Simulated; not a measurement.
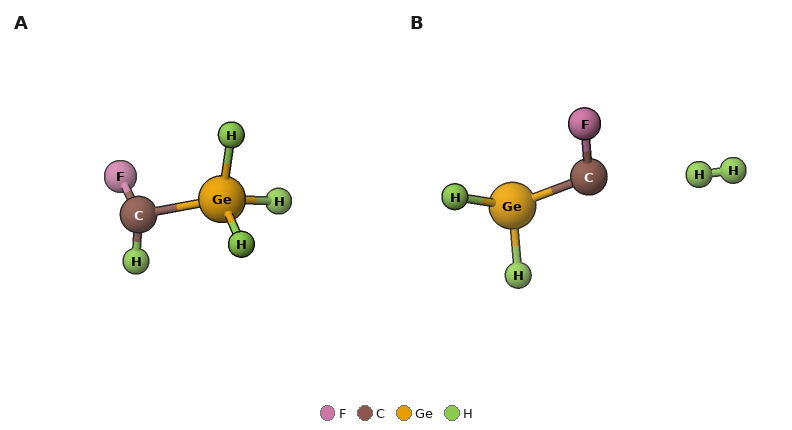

2 stationary structures of one formula. Charge −1, singlet. Geometries: PBE0-D4/def2-TZVPD. Electronic energies: ωB97M-V/def2-TZVPPD, without zero-point energy. No frequency run is at hand to confirm each as a minimum. Each is one conformer, not always the lowest.

### Which structure is the most stable?

A is lowest (C1); B lies 1.930 eV above it (C1).

Give E(B) − E(A) in eV at these levels too: RHF-CCSD(T) (frozen core)/def2-TZVPPD; r2SCAN-D4/def2-TZVPPD; PBE0-D4/def2-TZVPPD; PBE-D4/def2-TZVPPD; ωB97M-V/def2-TZVPPD; B3LYP-D4/def2-TZVPPD; PBE0-D4/def2-TZVPD.

```tsv
level	E(B) − E(A) (eV)
RHF-CCSD(T) (frozen core)/def2-TZVPPD	+1.826
r2SCAN-D4/def2-TZVPPD	+1.796
PBE0-D4/def2-TZVPPD	+1.935
PBE-D4/def2-TZVPPD	+1.681
ωB97M-V/def2-TZVPPD	+1.930
B3LYP-D4/def2-TZVPPD	+1.763
PBE0-D4/def2-TZVPD	+1.928
```

Cost: 14 timed runs behind this (inputs of 7 atoms) needed 3.5 s to 6 min of wall time each (median 7 s), on 2 threads of Intel Xeon Platinum 8259CL. The hosts were shared, so the times are rough. The program was a development build.
